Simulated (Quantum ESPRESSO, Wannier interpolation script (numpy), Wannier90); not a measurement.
# 1T FeS2 monolayer: anomalous Hall and Nernst conductivities from Wannier functions, part 2 of 2

Wanted: a Wannier model of 1T FeS2 monolayer with spin–orbit coupling, checked against the run, and its Hall response.

Quantum ESPRESSO and Wannier90; PBE, plane waves, spinors with spin–orbit coupling; Wannier interpolation.

So far. Step 3 (Relaxation): Over 8 geometries the lattice constant goes from 3.195 to 3.187 Å and the thickness between the outer atoms from 2.67 to 2.67 Å; the total force ends at 0.0042 eV/Å. Step 4 (The state with spin–orbit coupling): The run ends ferromagnetic, in the typed pattern.

## Step 8: Wannier90

Level of this step: PBE plane-wave DFT on spinors with spin-orbit coupling, PseudoDojo norm-conserving fully relativistic potentials; Wannier functions (Wannier90).

The subspace is chosen for smoothness across the zone with the frozen states kept; with no localisation steps the functions are the projections of the trial orbitals on that subspace.

Input file w.win:

```
num_wann = 28
num_bands = 94
exclude_bands = 1-8
dis_win_max = 22.56
dis_froz_max = 2.83
dis_num_iter = 40
dis_conv_tol = 1e-7
dis_mix_ratio = 0.8
num_iter = 0
conv_tol = 1e-6
conv_window = 4
num_print_cycles = 50
guiding_centres = true
spinors = true
spn_formatted = true
write_u_matrices = true
begin projections
f=0.000000,-0.000000,0.500000:s;d
f=0.333333,0.666667,0.584874:s;p
f=0.666667,0.333333,0.415126:s;p
end projections
begin unit_cell_cart
ang
 3.18667566 0.00000000 0.00000000
 -1.59333783 2.75974207 0.00000000
 0.00000000 0.00000000 15.74000000
end unit_cell_cart
begin atoms_frac
Fe 0.00000000 -0.00000000 0.50000000
S 0.33333333 0.66666667 0.58487405
S 0.66666667 0.33333333 0.41512595
end atoms_frac
mp_grid = 5 5 1
begin kpoints
 0.0000000000 0.0000000000 0.0000000000
 0.0000000000 0.2000000000 0.0000000000
 0.0000000000 0.4000000000 0.0000000000
 ... (the rest of the uniform mesh)
end kpoints
```

Command:

```
> OMP_NUM_THREADS=1 mpirun -n 4 wannier90.x w > wannier90.out
```

The program printed:

```text
[excerpt: banners, tables of k-points and intermediate centres left out]
                                    SYSTEM
                                    ------
                              Lattice Vectors (Ang)
                    a_1     3.186676   0.000000   0.000000
                    a_2    -1.593338   2.759742   0.000000
                    a_3     0.000000   0.000000  15.740000
                   Unit Cell Volume:     138.42390  (Ang^3)
                        Reciprocal-Space Vectors (Ang^-1)
                    b_1     1.971705   1.138365  -0.000000
                    b_2     0.000000   2.276729   0.000000
                    b_3     0.000000  -0.000000   0.399186
 *----------------------------------------------------------------------------*
 |   Site       Fractional Coordinate          Cartesian Coordinate (Ang)     |
 +----------------------------------------------------------------------------+
 | fe   1   0.00000   0.00000   0.50000   |    0.00000   0.00000   7.87000    |
 | s    1   0.33333   0.66667   0.58487   |   -0.00000   1.83983   9.20592    |
 | s    2   0.66667   0.33333   0.41513   |    1.59334   0.91991   6.53408    |
 *----------------------------------------------------------------------------*
                                ------------
[... cut ...]
  WF centre and spread   10  ( -0.000000,  0.000000,  7.870000 )     0.69086897
  WF centre and spread   11  ( -0.000000,  0.000000,  7.870000 )     0.58858545
  WF centre and spread   12  ( -0.000000,  0.000000,  7.870000 )     0.69086895
  WF centre and spread   13  ( -0.000015,  1.839837,  9.177340 )     1.07158473
  WF centre and spread   14  ( -0.000015,  1.839837,  9.177026 )     1.07691088
  WF centre and spread   15  ( -0.000000,  1.839828,  9.199379 )     1.59678973
  WF centre and spread   16  ( -0.000000,  1.839828,  9.211349 )     1.59556554
  WF centre and spread   17  (  0.000015,  1.840243,  9.160283 )     1.53278489
  WF centre and spread   18  (  0.000015,  1.836142,  9.167736 )     1.53267313
  WF centre and spread   19  ( -0.000000,  1.839389,  9.160282 )     1.53279810
  WF centre and spread   20  ( -0.000000,  1.843622,  9.167735 )     1.53268759
  WF centre and spread   21  (  1.593353,  0.919905,  6.562660 )     1.07158474
  WF centre and spread   22  (  1.593353,  0.919905,  6.562974 )     1.07691089
  WF centre and spread   23  (  1.593338,  0.919914,  6.540621 )     1.59678975
  WF centre and spread   24  (  1.593338,  0.919914,  6.528651 )     1.59556555
  WF centre and spread   25  (  1.593322,  0.919499,  6.579717 )     1.53278496
  WF centre and spread   26  (  1.593323,  0.923600,  6.572264 )     1.53267315
  WF centre and spread   27  (  1.593338,  0.920353,  6.579718 )     1.53279809
  WF centre and spread   28  (  1.593338,  0.916121,  6.572265 )     1.53268759
  Sum of centres and spreads ( 12.746703, 22.077936,220.360000 )    33.58014276
         Spreads (Ang^2)       Omega I      =    24.394902217
        ================       Omega D      =     0.038966861
                               Omega OD     =     9.146273713
    Final Spread (Ang^2)       Omega Total  =    33.580142790
 Writing checkpoint file w.chk... done
 *---------------------------------------------------------------------------*
 |                               PLOTTING                                    |
 *---------------------------------------------------------------------------*
 *===========================================================================*
 *===========================================================================*
 All done: wannier90 exiting
```

Wannier90's subspace iteration was stopped at its cap, which is common practice; the check of the interpolation is the first test of the model.

Numbers from this step:

* gauge-invariant spread: 24.39 Å²
* diagonal spread: 0.03897 Å²
* off-diagonal spread: 9.146 Å²
* total spread: 33.58 Å²

## Step 9: Check of the interpolation

Before any sum the model is held against the path.

Input file w.win:

```
(the same file with)
geninterp = true
```

Command:

```
> OMP_NUM_THREADS=1 postw90.x w > geninterp.out
```

The program printed:

```text
[excerpt: banners, tables of k-points and intermediate centres left out]
                                    SYSTEM
                                    ------
                              Lattice Vectors (Ang)
                    a_1     3.186676   0.000000   0.000000
                    a_2    -1.593338   2.759742   0.000000
                    a_3     0.000000   0.000000  15.740000
                   Unit Cell Volume:     138.42390  (Ang^3)
                        Reciprocal-Space Vectors (Ang^-1)
                    b_1     1.971705   1.138365  -0.000000
                    b_2     0.000000   2.276729   0.000000
                    b_3     0.000000  -0.000000   0.399186
 *----------------------------------------------------------------------------*
 |   Site       Fractional Coordinate          Cartesian Coordinate (Ang)     |
 +----------------------------------------------------------------------------+
 | fe   1   0.00000   0.00000   0.50000   |    0.00000   0.00000   7.87000    |
 | s    1   0.33333   0.66667   0.58487   |   -0.00000   1.83983   9.20592    |
 | s    2   0.66667   0.33333   0.41513   |    1.59334   0.91991   6.53408    |
 *----------------------------------------------------------------------------*
 *-------------------------------- POSTW90 -----------------------------------*
 |  Number of Wannier Functions               :                28             |
 |  Number of electrons per state             :                 1             |
 |  Scissor shift applied to conduction bands :             0.000             |
 |  Number of valence bands                   :       not defined             |
 |  Fermi energy (eV)                         :             0.000             |
 |  Output verbosity (1=low, 5=high)          :                 1             |
[... cut ...]
 *----------------------------------------------------------------------------*
 *----------------------------------------------------------------------------*
 *------------------------Generic Band Interpolation--------------------------*
 |  Compute Properties at given k-points      :                 T             |
 |  Calculate band gradients                  :                 F             |
 |  Write data into a single file             :                 T             |
 *----------------------------------------------------------------------------*
 *---------------------------------- K-MESH ----------------------------------*
 +----------------------------------------------------------------------------+
 |                    Distance to Nearest-Neighbour Shells                    |
 |                    ------------------------------------                    |
 |          Shell             Distance (Ang^-1)          Multiplicity         |
 |          -----             -----------------          ------------         |
 +----------------------------------------------------------------------------+
 | The b-vectors are chosen automatically                                     |
 | The following shells are used:                       1,  2                 |
 +----------------------------------------------------------------------------+
 |                        Shell   # Nearest-Neighbours                        |
 |                        -----   --------------------                        |
 |                          1               2                                 |
 |                          2               6                                 |
 +----------------------------------------------------------------------------+
 | Completeness relation is fully satisfied [Eq. (B1), PRB 56, 12847 (1997)]  |
 +----------------------------------------------------------------------------+
 |                  b_k Vectors (Ang^-1) and Weights (Ang^2)                  |
 |                  ----------------------------------------                  |
 |            No.         b_k(x)      b_k(y)      b_k(z)        w_b           |
 |            ---        --------------------------------     --------        |
 +----------------------------------------------------------------------------+
 |                           b_k Directions (Ang^-1)                          |
 |                           -----------------------                          |
 |            No.           x           y           z                         |
 |            ---        --------------------------------                     |
 +----------------------------------------------------------------------------+
 Reading restart information from file w.chk :
 written on   at 03:01:17 ... done
 *---------------------------------------------------------------------------*
 |                      Generic Band Interpolation routines                  |
 *---------------------------------------------------------------------------*
 |                                All done.                                  |
 *---------------------------------------------------------------------------*
 *===========================================================================*
 *===========================================================================*
 All done: postw90 exiting
```

Wannier model against the run's bands. The electronic bands at the labelled points (eV, zero at the Fermi level; # counts the bands kept):

| point | #13 | #14 | #15 | #16 | #17 | #18 | #19 | #20 |
| --- | --- | --- | --- | --- | --- | --- | --- | --- |
| Γ | -0.90 | -0.17 | 0.13 | 0.21 | 0.22 | 0.30 | 2.12 | 2.15 |
| M | -1.86 | -1.77 | -1.66 | -1.03 | -0.05 | 0.35 | 1.50 | 1.74 |
| K | -2.10 | -1.49 | -1.44 | -0.17 | 0.23 | 0.30 | 0.86 | 0.88 |
| Γ | -0.90 | -0.17 | 0.13 | 0.21 | 0.22 | 0.30 | 2.12 | 2.15 |

The same for DFT:

| point | #13 | #14 | #15 | #16 | #17 | #18 | #19 | #20 |
| --- | --- | --- | --- | --- | --- | --- | --- | --- |
| Γ | -0.90 | -0.17 | 0.13 | 0.21 | 0.22 | 0.30 | 2.12 | 2.15 |
| M | -1.89 | -1.79 | -1.66 | -1.03 | -0.04 | 0.36 | 1.55 | 1.74 |
| K | -2.10 | -1.47 | -1.43 | -0.17 | 0.25 | 0.32 | 0.83 | 0.84 |
| Γ | -0.90 | -0.17 | 0.13 | 0.21 | 0.22 | 0.30 | 2.12 | 2.15 |

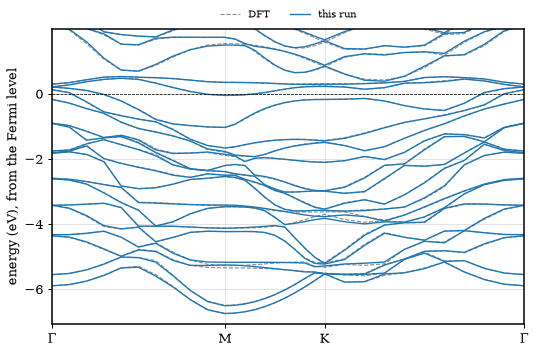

Electronic bands along the path; dashed: DFT.

Numbers from this step:

| Property | Result |
| --- | --- |
| miss along the path near the Fermi energy, r.m.s. | 0.0132 eV |
| miss along the path near the Fermi energy, largest | 0.0578 eV |

## Step 10: Interpolation on dense meshes

The Berry curvature peaks sharply where spin–orbit coupling splits states near the Fermi energy, so the sum is repeated on finer meshes, and a temperature smooths the occupation step.

A script takes Wannier90's subspace and gauge as they are, with no iterations of its own, and reads the exact spin matrices. Pairs of states closer than 0.02 eV are damped in the spin and orbital sums (the key broadening serves the optics alone). Meshes are rounded to multiples of the Wannier mesh, and the results are averaged over the point group, which imposes its zeros and equalities. The cell holds 15.7 Å along the normal, vacuum included. Logs give S/cm of that cell; tables and results give the sheet's conductance, and components with a current or field along the normal have no meaning. The axis is that of the majority spin, which the programs print as a positive magnetization.

Input file berry.in:

```
seed = w
model = wannier90
reduce_mesh = true
fermi_energy = -0.16828
temperature = 100
threads = 4
electrons = 20
moments = -0.000 -0.000 1.648  0.000 -0.000 0.032  0.000 -0.000 0.032
meshes = 60 60 1  125 125 1  190 190 1
outer_window = -15.4 22.56
frozen_window = -15.4 2.83
broadening = 0.1
plane = -0.5 -0.5 -0.0  1 0 0  0 1 0
plane_points = 61
node_window = 0.2
node_mesh = 14
```

Command:

```
> python berry.py berry.in
```

The program printed:

```text
Wannier interpolation of Berry-phase quantities

 bands 94, functions 28, k-points 25 (5 5 1), neighbours 8
 states in the outer window: 76 to 93; frozen: 26 to 26
 subspace: Omega_I = 24.3949 A^2 [...]; least singular value of the projections 3.79e-01; [...]; share on the trial orbitals 0.9748
 total spread 33.5801 A^2
   n      centre (A)                     spread (A^2)
   1    0.0000    0.0000    7.8700     2.0963
   2    0.0000    0.0000    7.8700     2.1829
   3    0.0000    0.0000    7.8700     0.5860
   4    0.0000    0.0000    7.8700     0.6963
   5    0.0000    0.0000    7.8700     0.5961
   6    0.0000    0.0000    7.8700     0.6619
[...]
sums are averaged over 12 operations of the point group (6 with time reversal)
 Fermi level of the model for 20 electrons at 100 K: -0.1596 eV (+9 meV from the typed one)
 model ready after 1 s

 anomalous Hall conductivity at the Fermi level (S/cm)
   mesh            T = 0: yz          zx          xy    |  T: yz          zx          xy       seconds   points summed
   60   60    1          0.0         0.0       -86.8  |         0.0         0.0       -88.3       1.5      3600
  125  125    1          0.0         0.0       -86.9  |         0.0         0.0       -88.8       0.8      1625
  190  190    1          0.0         0.0       -86.1  |         0.0         0.0       -88.3       1.4      3500
 mesh 60 60 1: spin Hall z:xy x:yz y:zx      45.3      -3.7      -2.1; orbital    -601.8    -114.9    1002.9; Nernst   0.000   0.000   0.128
 mesh 125 125 1: spin Hall z:xy x:yz y:zx      45.5      -3.7      -2.1; orbital    -602.1    -115.0    1002.8; Nernst   0.000   0.000   0.128
 mesh 190 190 1: spin Hall z:xy x:yz y:zx      45.3      -3.7      -2.1; orbital    -602.3    -115.0    1002.5; Nernst   0.000   0.000   0.131
 largest part removed by the averaging on the shifted mesh 60 60 1 (noise of model and mesh): ahc 0, shc 0, ohc 1

 at the Fermi level, T = 100 K: states below 20.000, density of states 1.827 /eV a cell
 anomalous Nernst conductivity yz zx xy (A/(m K)):     0.000     0.000     0.131
 plasma energies xx yy zz (eV):    1.005    1.005    0.000
 spin moment of the model (muB):    0.000    0.000    1.852
 orbital moment about the atoms (muB):   0.0000   0.0000   0.0475
 spin Hall conductivity ((hbar/e) S/cm); rows current, columns field
   x       -16.1        0.0        0.0
             0.0       16.1       -3.7
             0.0        2.1        0.0
   y         0.0       16.1        3.7
            16.1        0.0        0.0
            -2.1        0.0        0.0
   z         0.0       45.3        0.0
           -45.3        0.0        0.0
             0.0        0.0        0.0
 orbital (atom-centred) Hall conductivity ((hbar/e) S/cm); rows current, columns field
   x       170.6        0.0        0.0
             0.0     -170.6     -115.0
             0.0    -1002.5        0.0
   y         0.0     -170.6      115.0
          -170.6        0.0        0.0
          1002.5        0.0        0.0
   z         0.0     -602.3        0.0
           602.3        0.0        0.0
             0.0        0.0        0.0
[...]
curvature map on 61 x 61 points: largest |Omega| x y z (A^2)        0.1        0.2       42.8

 touching points of neighbouring bands within 0.2 eV: 0 found (0 s; the search isn't exhaustive)
    k (fractional)              lower band  E-EF (eV)  Chern number

 done after 7 s
```

It took 7.5 s on 4 threads; peak memory 0.19 GiB.

The model follows the run's bands within 1.5 eV of the Fermi energy to 13 meV r.m.s. and 58 meV at worst, inside the 50 and 400 meV that were set as limits.

On the meshes from coarse to fine the Hall conductance at 100 K reads -0.359, -0.361 and -0.359 e²/h. The last step changes it by under 1 %, so at the Fermi energy the sum has settled for this model.

On the meshes from coarse to fine the spin Hall component z:xy at 100 K reads 0.184, 0.185 and 0.184 (hbar/e) e²/h. The last step changes it by under 1 %, so at the Fermi energy the sum has settled for this model.

T = 100 K, mesh [190, 190, 1]. The anomalous Hall conductivity, xy by shift of the Fermi energy, zero at the neutral filling:

| shift of the Fermi energy (eV) | anomalous Hall conductivity, xy (e²/h) |
| --- | --- |
| -1.4 | 0.624 |
| -1.2 | 0.368 |
| -1.0 | 0.103 |
| -0.8 | -0.107 |
| -0.6 | 0.408 |
| -0.4 | -0.004 |
| -0.2 | -0.177 |
| 0.0 | -0.359 |
| 0.2 | 0.132 |
| 0.4 | -0.273 |
| 0.6 | -1.0e-3 |
| 0.8 | 0.019 |
| 1.0 | 0.002 |
| 1.2 | 2.27 |
| 1.4 | -0.327 |

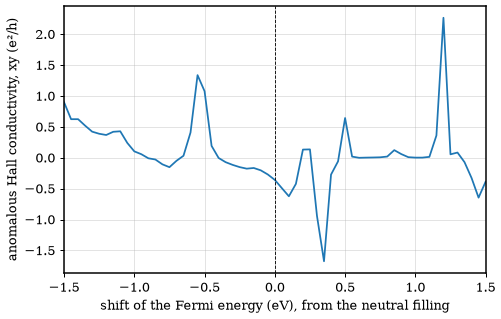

Anomalous Hall conductivity, xy, plotted against shift of the Fermi energy.

T = 100 K, mesh [190, 190, 1]. Table of spin Hall conductivity, z:xy by shift of the Fermi energy, zero at the neutral filling:

| shift of the Fermi energy (eV) | spin Hall conductivity, z:xy ((hbar/e) e²/h) |
| --- | --- |
| -1.4 | -0.0600 |
| -1.2 | -0.0410 |
| -1.0 | -0.022 |
| -0.8 | -0.028 |
| -0.6 | -0.201 |
| -0.4 | -0.05 |
| -0.2 | 0.022 |
| 0.0 | 0.184 |
| 0.2 | 0.089 |
| 0.4 | -0.136 |
| 0.6 | -0.00900 |
| 0.8 | -0.017 |
| 1.0 | -0.008 |
| 1.2 | -0.128 |
| 1.4 | 0.0210 |

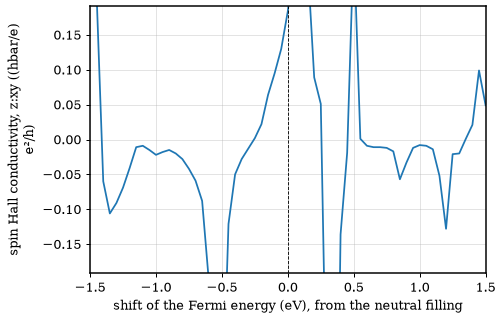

Spin Hall conductivity, z:xy against shift of the Fermi energy. Below 1 eV the curve runs off the scale.

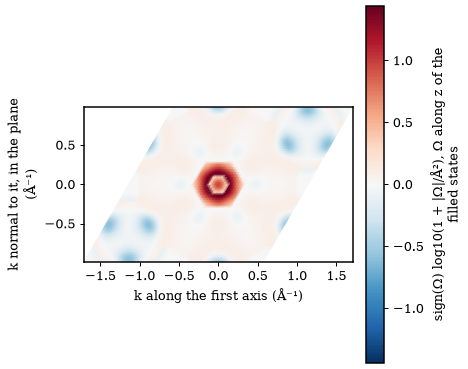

Sign(Ω) log10(1 + |Ω|/Å²), Ω along z of the filled states over k along [1.0, 0.0, 0.0] and k along [0.0, 1.0, 0.0].

## Step 11: A check by hand

The log gives -88.3 S/cm for a cell 15.74 Å high. A sheet's conductance is that value times the height: -88.3 S/cm × 15.74×10⁻⁸ cm = -1.390×10⁻⁵ S. One quantum is e²/h = 3.874×10⁻⁵ S, so the sheet carries -0.359 e²/h, whatever the vacuum.

## Step 12: Outcome

| Item | Value |
| --- | --- |
| state | ferromagnetic |
| anomalous Hall conductivity at 100 K, σ_xy | -0.359 e²/h |
| anomalous Nernst conductivity at 100 K | 0.21 nA/K, in doubt |
| spin Hall conductivity z:xy (spin:current,field) at 100 K | 0.184 (hbar/e) e²/h |
| Wannier functions | 28, miss along the path 13 meV r.m.s. near the Fermi energy |

At 100 K the intrinsic Hall conductivity of the sheet is -0.359 e²/h. The spin Hall conductivity z:xy is 0.184 (hbar/e) e²/h. In doubt: the Nernst value (not checked against a second model). A shift of the Fermi energy by ±0.1 eV moves the largest component between -0.624 and -0.204 e²/h, so doping, disorder or another functional can change it much. The curvature on the map reaches about 43 Å². In the results only the spin Hall component with the spin along the moments is given; where spin–orbit splittings are small, it also hangs on the damping of close pairs (0.02 eV here). Only the intrinsic part is computed; wherever there are carriers, scattering adds side-jump and skew parts of either sign. The typed magnetic state was kept; it was not shown to be the lowest, and a real sample may order otherwise.

[Logs and program files are shortened in this print: banners, set-up blocks, solver, clock and traceback lines can be left out without a mark of their own.]

[Logs are printed without paths, hosts, clocks, repeated set-up lines and the standing remarks that a program may print on its own settings, such as how far it seeks lower states.]

[Hosts, paths, dates, database ids (printed as entryN), source tags and the programs' standing remarks are cut or masked in the printed files.]

[Where a cell is said to come from a database of computed structures, the database is the Materials Project.]

[Lattice constants of own cells that a recipe calls measured were typed without a cited source.]

[This study's Quantum ESPRESSO runs used version 7.5.]
